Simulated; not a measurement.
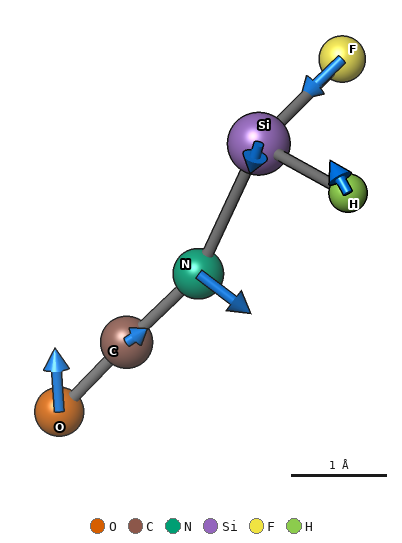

This is a relaxation of CHFNOSi (multiplicity 2). The starting structure is drawn; blue arrows show the displacements, magnified 10 times. The two geometries are superimposed by the best rigid fit.

Style: ball-and-stick. Shown from a free direction.

The start comes from PBE-D4/def2-SVP.

All numbers below come from UKS PBE0-D4/def2-TZVP. Set-up: force threshold 0.005 eV/Å; at most 150 steps.

> What happened in the run?

The largest moves after the best rigid fit, 0.071 Å, are those of O and N atoms. Largest moves by element: N 0.071 Å, O 0.070 Å, F 0.064 Å, H 0.042 Å, Si 0.039 Å, C 0.029 Å. Among the contacts that change: F–Si 1.640 → 1.596 Å, N–Si 1.725 → 1.701 Å, H–Si 1.510 → 1.487 Å, C–O 1.180 → 1.161 Å. Bond angles that change, for instance: C–N–Si 161.4° → 156.1°. The energy falls by 7.87 kJ/mol in 7 accepted moves (8 points after the start). The largest force component goes from 1.4 to 0.0025 eV/Å. The line search rejected the trial step at point 7 of the run, counted from 0. The run took 26 s on 4 threads of Arm Neoverse V2 (shared host).
